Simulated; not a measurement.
# Stretching the linear Ca chain, part 2 of 3

Aim: how do moment and conductance of the linear Ca chain follow its length?

DFT PBE, plane waves, PAW; relaxation of a chain's period (the session's first sound run).

So far. Step 2 (Relaxation of atoms and period): The cell's length comes to 4.057 Å with no moment. That is +24 % against the start, more than a small adjustment.

## Step 3: At a set period, period over the relaxed period 0.88, k-mesh 1×1×23

This step: DFT PBE, plane waves, PAW; channels and complex bands of a perfect chain.

The period is set to 0.88 times the relaxed one: shorter bonds widen the bands.

The cell differs from the one that the last finished run ended in (c 4.057 → 3.570 Å).

The input, input.yaml:

```yaml
crystal:
  lattice:
    - [7.5, 0.0, 0.0]
    - [0.0, 7.5, 0.0]
    - [0.0, 0.0, 3.5704632812]
  atoms:
    - { symbol: Ca, position: [0.5, 0.5, 0.0], spin: 0.5 }
magnetization:
  spin_polarized: true
kpoints:
  mp_grid: { grid: [1, 1, 23] }
scf:
  occupations: { method: fermi_dirac, width: 0.05 }
hamiltonian:
  xc: pbe
output:
  transmission:
    e_range: [-2, 2]
    de: 0.035
    kmesh: [1, 1]
    reduced_basis: true
    leads: [[0, 0]]
  stress: true
```

Started as:

```console
> dft run input.yaml --threads 4 --pin off --max-ram 8192MiB --backend cpu --events-out ev --progress --plain --runs-dir out
```

Numbers of over 12 decimals in the logs are rounded to 6 here.

The program printed:

```text
[...]
Crystal: 1 atoms, lattice volume = 200.839 Å³
Basis set: ecut = 420 eV, 3923 PW (Γ)
Bands: 10, of which v1, the nominal top of the filled ones, is band 5 counted from 1 (4 counted from 0)
Symmetry: 16 space group operations
[...]
k-points: 12 of 23
[...]
Starting moments: Σ|m| = 0.5 μB on 1 of 1 site
[...]
SCF iter   1: F=—  HF=-1815.445888 eV  |F-HF|=—  |Δ(HF+E_count)|=         —  Δρ=8.46e-3 (↑6.43e-3 ↓8.46e-3)  dr2=3.81e-1  dr2_m=7.40e-2  M=0.322 μB ∫|m|=0.322 μB  β_m=0.30  ethr=3.10e-3  ⟨swp⟩=7.8  Hψ=2045  notcnv=0
[...]
SCF iter   2: F=—  HF=-1815.434628 eV  |F-HF|=—  |Δ(HF+E_count)|=   1.13e-2  Δρ=6.60e-3 (↑4.97e-3 ↓6.60e-3)  dr2=3.12e-1  dr2_m=3.99e-2  M=0.308 μB ∫|m|=0.308 μB  β_m=0.30  ethr=3.10e-3  ⟨swp⟩=1.0  Hψ=432  notcnv=0
spin-set hold released at iteration 2 (site moments show no strong build): the magnetisation degrees of freedom join the quasi-Newton model from the next iteration; the mixer history was kept
SCF iter   3: F=—  HF=-1815.311827 eV  |F-HF|=—  |Δ(HF+E_count)|=   1.23e-1  Δρ=5.39e-3 (↑5.39e-3 ↓4.74e-3)  dr2=8.53e-2  dr2_m=2.86e-2  M=0.188 μB ∫|m|=0.188 μB  β_m=0.30  ethr=3.10e-3  ⟨swp⟩=2.1  Hψ=389  notcnv=0
[...]
SCF iter  23: F=-1815.405703 eV  HF=-1815.405703 eV  |F-HF|=4.98e-11  |Δ(HF+E_count)|=  5.12e-10  Δρ=9.32e-8 (↑9.32e-8 ↓6.13e-8)  dr2=3.20e-11  dr2_m=7.94e-12  M=0.001 μB ∫|m|=0.001 μB  ethr=2.03e-12  ⟨swp⟩=4.0  Hψ=642  notcnv=0
SCF 1 converged in 23 iterations: F = -1815.405703 eV  dr2 = 3.20e-11
[...]
transmission: 10 of 60 steps passed
transmission: 15 of 60 steps passed
[...]
transmission: 60 of 60 steps passed
SCF converged after 23 iterations
Magnetization: 0.0006 μB (5.0003 up, 4.9997 down)
Absolute magnetization: 0.0006 μB (∫|ρ↑−ρ↓|, with the PAW one-centre terms)
[...]
Per-site moments (μB) at R_I (Å): [(0.000353357, 1.472816103495)]
Free energy (F): -1815.405703 eV
[...]
Internal energy: -1815.377586 eV  (E = F + TS)
E sigma→0 (E₀):  -1815.391645 eV
Entropy (-TS):   -0.028117 eV (-28.117 meV/atom)
Fermi energy:    -0.500678 eV
[...]
--- Stress (GPa, compression-positive) ---
       -0.586135       0.000000       0.000000
        0.000000      -0.586135       0.000000
        0.000000       0.000000       1.372032
  P = ⅓ Tr σ = 0.0666 GPa (0.666 kbar)
--- Band table (eV; the first three rows and the last of 24) ---
[...]
--- Transmission ---
  basis      : 497 plane waves across, 5 finite elements along
  points     : 1, standing for a mesh of 1 x 1
  filling    : by the input's occupations and mesh, since the crystals that have channels conduct as metals do. If one of these is a semiconductor, that mesh has misplaced its level
  energies   : 115 from -2.000000 to 1.990000 eV about the Fermi level, 0.035000 eV apart; the leads are filled to 0.000000 eV, and channels, transmission and decay are at -0.005000 eV
  crystal 0  : Ca1, at the sites [0, 0], period 3.5705 Å: whole cells are its period
    offset         : up to 0.0000 Å between an atom of the period and one for which it stands
    filled         : 39.4 meV under the level at which it is neutral
    channels       : 1.000000e0 up, 1.000000e0 down
    conductance    : 1.6972e14 S/m² at 300 K; may be off by some 0.1 % by where its bands' edges are placed, 39.7 % from the distance to neutral
```

Run time: 26 s. Hardware: 4 threads of Arm Neoverse V2, shared host; peak memory 0.44 GiB; 83 s of CPU time.

Reading the cycles: dr2 is the Hartree energy of the density residual (eV), the measure of convergence; HF is the Harris–Foulkes estimate of the energy, which meets the free energy F at convergence.

Numbers from this step:

| Property | Result |
| --- | --- |
| energy at zero smearing | -1815.3916 eV |
| total moment | 0 μB |
| absolute moment | 0 μB |
| channels at the energy nearest the Fermi level, spin up | 1 |
| channels at the energy nearest the Fermi level, spin down | 1 |
| conductance of the lead as this run defines it | 1.232 G₀ |
| band gap | 0 eV |

Table of open channels of the lead by energy, zero at the Fermi level:

```csv
energy (eV),spin up,spin down
-2.0000,1,1
-1.7550,1,1
-1.5100,1,1
-1.2650,1,1
-0.9850,1,1
-0.7400,1,1
-0.4950,1,1
-0.2500,1,1
-0.0050,1,1
0.2400,4,4
0.4850,5,5
0.7650,4,4
1.0100,2,2
1.2550,1,1
1.5000,0,0
```

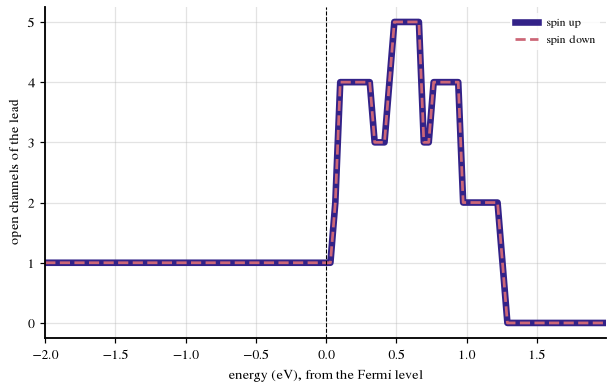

Open channels of the lead against energy.

At the computed energy nearest the Fermi level there are 1 spin-up and 1 spin-down channels, and the thermal average gives 1.23 G₀.

## Step 4: The chain at a fixed length, period over the relaxed period 0.92, k-mesh 1×1×22

The period is set to 0.92 times the relaxed one: shorter bonds widen the bands.

The cell differs from the one that the last finished run ended in (c 3.570 → 3.733 Å).

Edit input.yaml of step 3 so:

```diff
@@ -4,3 +4,3 @@
     - [0.0, 7.5, 0.0]
-    - [0.0, 0.0, 3.5704632812]
+    - [0.0, 0.0, 3.7327570667]
   atoms:
@@ -10,3 +10,3 @@
 kpoints:
-  mp_grid: { grid: [1, 1, 23] }
+  mp_grid: { grid: [1, 1, 22] }
 scf:
```

The program printed:

```text
[...]
Crystal: 1 atoms, lattice volume = 209.968 Å³
Basis set: ecut = 420 eV, 4109 PW (Γ)
Bands: 10, of which v1, the nominal top of the filled ones, is band 5 counted from 1 (4 counted from 0)
Symmetry: 16 space group operations
[...]
k-points: 12 of 22
[...]
Starting moments: Σ|m| = 0.5 μB on 1 of 1 site
[...]
--- Transmission ---
  basis      : 497 plane waves across, 5 finite elements along
  points     : 1, standing for a mesh of 1 x 1
[...]
crystal 0  : Ca1, at the sites [0, 0], period 3.7328 Å: whole cells are its period
[...]
filled         : 53.2 meV under the level at which it is neutral
    channels       : 1.000000e0 up, 1.000000e0 down
[...]
[key lines of the parts left out:]
SCF converged after 17 iterations
Magnetization: 0.0000 μB (5.0000 up, 5.0000 down)
Free energy (F): -1815.465902 eV
Fermi energy:    -0.606894 eV
P = ⅓ Tr σ = -0.1215 GPa (-1.215 kbar)
```

Elapsed: 25 s, on 4 threads; peak memory 0.44 GiB; 80 s of CPU time.

At the computed energy nearest the Fermi level there are 1 spin-up and 1 spin-down channels, and the thermal average gives 1.06 G₀.

For the conductance of the lead as this run defines it, step 3 gave 1.23 G₀; this run, with period over the relaxed period 0.92 and k-mesh 1×1×22, gives 1.06 G₀ (-14 %).

## Step 5: The chain at a fixed length, period over the relaxed period 0.96, k-mesh 1×1×21

The period is set to 0.96 times the relaxed one: shorter bonds widen the bands.

The cell differs from the one that the last finished run ended in (c 3.733 → 3.895 Å).

Edit input.yaml of step 4 so:

```diff
@@ -4,3 +4,3 @@
     - [0.0, 7.5, 0.0]
-    - [0.0, 0.0, 3.7327570667]
+    - [0.0, 0.0, 3.8950508522]
   atoms:
@@ -10,3 +10,3 @@
 kpoints:
-  mp_grid: { grid: [1, 1, 22] }
+  mp_grid: { grid: [1, 1, 21] }
 scf:
```

The program printed:

```text
[...]
Crystal: 1 atoms, lattice volume = 219.097 Å³
Basis set: ecut = 420 eV, 4253 PW (Γ)
Bands: 10, of which v1, the nominal top of the filled ones, is band 5 counted from 1 (4 counted from 0)
Symmetry: 16 space group operations
[...]
k-points: 11 of 21
[...]
Starting moments: Σ|m| = 0.5 μB on 1 of 1 site
[...]
filling    : by a second SCF (5 iterations) under fermi_dirac of width 0.025852 eV on a mesh of 1 x 1 x 108, whose Fermi level is -0.689133 eV; it warned of seeded_moment_not_kept
[...]
crystal 0  : Ca1, at the sites [0, 0], period 3.8951 Å: whole cells are its period
[...]
filled         : 0.0 meV under the level at which it is neutral
    channels       : 1.000000e0 up, 1.000000e0 down
[...]
[key lines of the parts left out:]
SCF converged after 17 iterations
Magnetization: -0.0000 μB (5.0000 up, 5.0000 down)
Free energy (F): -1815.494929 eV
Fermi energy:    -0.736085 eV
P = ⅓ Tr σ = -0.2678 GPa (-2.678 kbar)
```

It took 59 s on 4 threads; peak memory 0.58 GiB; 3.2 min of CPU time.

At the computed energy nearest the Fermi level there are 1 spin-up and 1 spin-down channels, and the thermal average gives 0.848 G₀.

For the conductance of the lead as this run defines it, step 3 gave 1.23 G₀; this run, with period over the relaxed period 0.96 and k-mesh 1×1×21, gives 0.848 G₀ (-31 %).

## Step 6: At a set period, period over the relaxed period 1, k-mesh 1×1×20

The period is set to 1.0 times the relaxed one, as the point of reference.

Edit input.yaml of step 5 so:

```diff
@@ -4,3 +4,3 @@
     - [0.0, 7.5, 0.0]
-    - [0.0, 0.0, 3.8950508522]
+    - [0.0, 0.0, 4.0573446377]
   atoms:
@@ -10,3 +10,3 @@
 kpoints:
-  mp_grid: { grid: [1, 1, 21] }
+  mp_grid: { grid: [1, 1, 20] }
 scf:
```

The program printed:

```text
[...]
Crystal: 1 atoms, lattice volume = 228.226 Å³
Basis set: ecut = 420 eV, 4461 PW (Γ)
Bands: 10, of which v1, the nominal top of the filled ones, is band 5 counted from 1 (4 counted from 0)
Symmetry: 16 space group operations
[...]
k-points: 11 of 20
[...]
Starting moments: Σ|m| = 0.5 μB on 1 of 1 site
[...]
--- Transmission ---
  basis      : 497 plane waves across, 5 finite elements along
  points     : 1, standing for a mesh of 1 x 1
[...]
crystal 0  : Ca1, at the sites [0, 0], period 4.0573 Å: whole cells are its period
[...]
filled         : 0.3 meV under the level at which it is neutral
    channels       : 0.000000e0 up, 0.000000e0 down
[...]
slowest decay  : 0.0183 /Å at (0.0000, 0.0000)
[key lines of the parts left out:]
SCF converged after 16 iterations
Magnetization: 0.0000 μB (5.0000 up, 5.0000 down)
Free energy (F): -1815.503405 eV
Fermi energy:    -0.849671 eV
P = ⅓ Tr σ = -0.3781 GPa (-3.781 kbar)
```

Elapsed: 51 s, on 4 threads; peak memory 0.5 GiB.

The open channels of the lead by energy, zero at the Fermi level:

```csv
energy (eV),spin up,spin down
-2.0000,1,1
-1.7550,1,1
-1.5100,1,1
-1.2650,1,1
-0.9850,1,1
-0.7400,1,1
-0.4950,1,1
-0.2500,1,1
-0.0050,0,0
0.2400,4,4
0.4850,5,5
0.7650,4,4
1.0100,0,0
1.2550,0,0
1.5000,2,2
1.7450,2,2
```

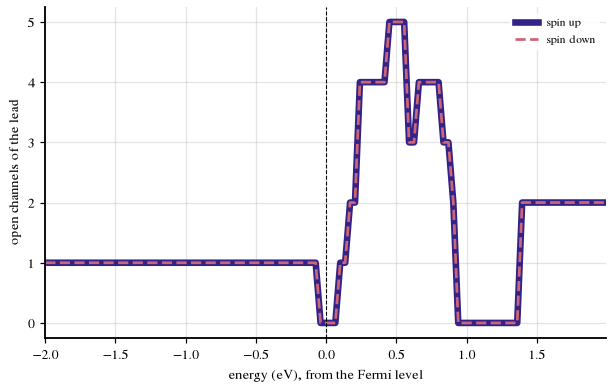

Open channels of the lead, plotted against energy.

At the computed energy nearest the Fermi level there are 0 spin-up and 0 spin-down channels, and the thermal average gives 0.101 G₀.

## Step 7: The chain at a fixed length, period over the relaxed period 1.04, k-mesh 1×1×19

The period is set to 1.04 times the relaxed one: longer bonds narrow the bands.

The cell differs from the one that the last finished run ended in (c 4.057 → 4.220 Å).

Edit input.yaml of step 6 so:

```diff
@@ -4,3 +4,3 @@
     - [0.0, 7.5, 0.0]
-    - [0.0, 0.0, 4.0573446377]
+    - [0.0, 0.0, 4.2196384232]
   atoms:
@@ -10,3 +10,3 @@
 kpoints:
-  mp_grid: { grid: [1, 1, 20] }
+  mp_grid: { grid: [1, 1, 19] }
 scf:
```

The program printed:

```text
[...]
Crystal: 1 atoms, lattice volume = 237.355 Å³
Basis set: ecut = 420 eV, 4623 PW (Γ)
Bands: 10, of which v1, the nominal top of the filled ones, is band 5 counted from 1 (4 counted from 0)
Symmetry: 16 space group operations
[...]
k-points: 10 of 19
[...]
Starting moments: Σ|m| = 0.5 μB on 1 of 1 site
[...]
--- Transmission ---
  basis      : 497 plane waves across, 6 finite elements along
  points     : 1, standing for a mesh of 1 x 1
[...]
crystal 0  : Ca1, at the sites [0, 0], period 4.2196 Å: whole cells are its period
[...]
filled         : 0.1 meV over the level at which it is neutral
    channels       : 0.000000e0 up, 0.000000e0 down
[...]
slowest decay  : 0.0306 /Å at (0.0000, 0.0000)
[key lines of the parts left out:]
SCF converged after 15 iterations
Magnetization: -0.0000 μB (5.0000 up, 5.0000 down)
Free energy (F): -1815.497228 eV
Fermi energy:    -1.015319 eV
P = ⅓ Tr σ = -0.4542 GPa (-4.542 kbar)
```

It took 57 s on 4 threads; peak memory 0.49 GiB.

At the computed energy nearest the Fermi level there are 0 spin-up and 0 spin-down channels, and the thermal average gives 0.0136 G₀. The change of length costs 0.003 eV a cell and leaves no moment.

For the conductance of the lead as this run defines it, step 3 gave 1.23 G₀; this run, with period over the relaxed period 1.04 and k-mesh 1×1×19, gives 0.0136 G₀ (-99 %).

## Step 8: The chain at a fixed length, period over the relaxed period 1.08, k-mesh 1×1×19

The period is set to 1.08 times the relaxed one: longer bonds narrow the bands.

The cell differs from the one that the last finished run ended in (c 4.220 → 4.382 Å).

Edit input.yaml of step 7 so:

```diff
@@ -4,3 +4,3 @@
     - [0.0, 7.5, 0.0]
-    - [0.0, 0.0, 4.2196384232]
+    - [0.0, 0.0, 4.3819322087]
   atoms:
```

The program printed:

```text
[...]
Crystal: 1 atoms, lattice volume = 246.484 Å³
Basis set: ecut = 420 eV, 4863 PW (Γ)
Bands: 10, of which v1, the nominal top of the filled ones, is band 5 counted from 1 (4 counted from 0)
Symmetry: 16 space group operations
[...]
k-points: 10 of 19
[...]
Starting moments: Σ|m| = 0.5 μB on 1 of 1 site
[...]
--- Transmission ---
  basis      : 497 plane waves across, 6 finite elements along
  points     : 1, standing for a mesh of 1 x 1
[...]
crystal 0  : Ca1, at the sites [0, 0], period 4.3819 Å: whole cells are its period
[...]
filled         : 0.1 meV over the level at which it is neutral
    channels       : 0.000000e0 up, 0.000000e0 down
[...]
slowest decay  : 0.0436 /Å at (0.0000, 0.0000)
[key lines of the parts left out:]
SCF converged after 13 iterations
Magnetization: -0.0000 μB (5.0000 up, 5.0000 down)
Free energy (F): -1815.478877 eV
Fermi energy:    -1.145483 eV
P = ⅓ Tr σ = -0.4966 GPa (-4.966 kbar)
```

Wall time 58 s (4 threads); peak memory 0.47 GiB; 3.3 min of CPU time.

At the computed energy nearest the Fermi level there are 0 spin-up and 0 spin-down channels, and the thermal average gives 0.00171 G₀. The change of length costs 0.021 eV a cell and leaves no moment.

For the conductance of the lead as this run defines it, step 7 gave 0.0136 G₀; this run, with period over the relaxed period 1.08, gives 0.00171 G₀ (-87 %).

## Step 9: At a set period, period over the relaxed period 1.13, k-mesh 1×1×18

The period is set to 1.13 times the relaxed one: longer bonds narrow the bands.

The cell differs from the one that the last finished run ended in (c 4.382 → 4.585 Å).

Edit input.yaml of step 8 so:

```diff
@@ -4,3 +4,3 @@
     - [0.0, 7.5, 0.0]
-    - [0.0, 0.0, 4.3819322087]
+    - [0.0, 0.0, 4.5847994406]
   atoms:
@@ -10,3 +10,3 @@
 kpoints:
-  mp_grid: { grid: [1, 1, 19] }
+  mp_grid: { grid: [1, 1, 18] }
 scf:
```

The program printed:

```text
[...]
Crystal: 1 atoms, lattice volume = 257.895 Å³
Basis set: ecut = 420 eV, 5079 PW (Γ)
Bands: 10, of which v1, the nominal top of the filled ones, is band 5 counted from 1 (4 counted from 0)
Symmetry: 16 space group operations
[...]
k-points: 10 of 18
[...]
Starting moments: Σ|m| = 0.5 μB on 1 of 1 site
[...]
--- Transmission ---
  basis      : 497 plane waves across, 6 finite elements along
  points     : 1, standing for a mesh of 1 x 1
[...]
crystal 0  : Ca1, at the sites [0, 0], period 4.5848 Å: whole cells are its period
[...]
filled         : 0.0 meV under the level at which it is neutral
    channels       : 0.000000e0 up, 0.000000e0 down
[...]
slowest decay  : 0.0608 /Å at (0.0000, 0.0000)
[key lines of the parts left out:]
SCF converged after 13 iterations
Magnetization: 0.0000 μB (5.0000 up, 5.0000 down)
Free energy (F): -1815.447871 eV
Fermi energy:    -1.288197 eV
P = ⅓ Tr σ = -0.5148 GPa (-5.148 kbar)
```

Run time: 51 s. Hardware: 4 threads; peak memory 0.47 GiB.

At the computed energy nearest the Fermi level there are 0 spin-up and 0 spin-down channels, and the thermal average gives 1.1e-4 G₀. The change of length costs 0.051 eV a cell and leaves no moment.

(Continued in part 3 of 3.)

[Logs are printed without paths, hosts, clocks, repeated set-up lines and the standing remarks that a program may print on its own settings, such as how far it seeks lower states.]

[Hosts, paths, dates, database ids (printed as entryN), source tags and the programs' standing remarks are cut or masked in the printed files.]
